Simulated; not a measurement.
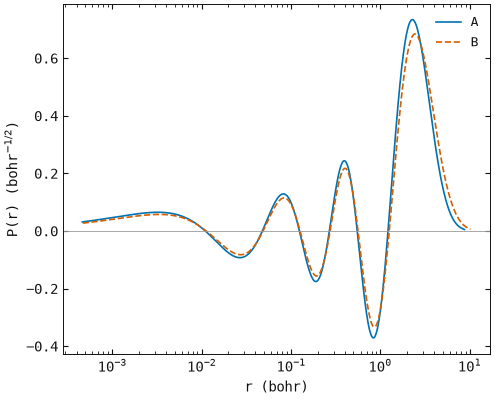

Two nuclei with the same 107 electrons, [Rn] 5f14 6d5 7s2 (high spin), were computed: Z = 106.8 with 107 electrons; Z = 107.8 with 107 electrons. Method: scalar-relativistic Kohn-Sham, PBEsol, spin-polarised, spherical densities, point nucleus; computed with the in-house radial solver.

The plot shows P(r) = r R(r) of the 7s up orbital in both runs (large components where relativistic).

**Assign A and B.**

A is Z = 107.8 with 107 electrons (⟨r⟩ = 2.59 bohr, eigenvalue −14.9 eV); B is Z = 106.8 with 107 electrons (⟨r⟩ = 2.87 bohr, eigenvalue −6.63 eV). The larger nuclear charge pulls the orbital in.

Of two timed runs behind this, the shorter took 0.42 s of wall time and the longer 0.44 s, on one thread (processor not recorded).
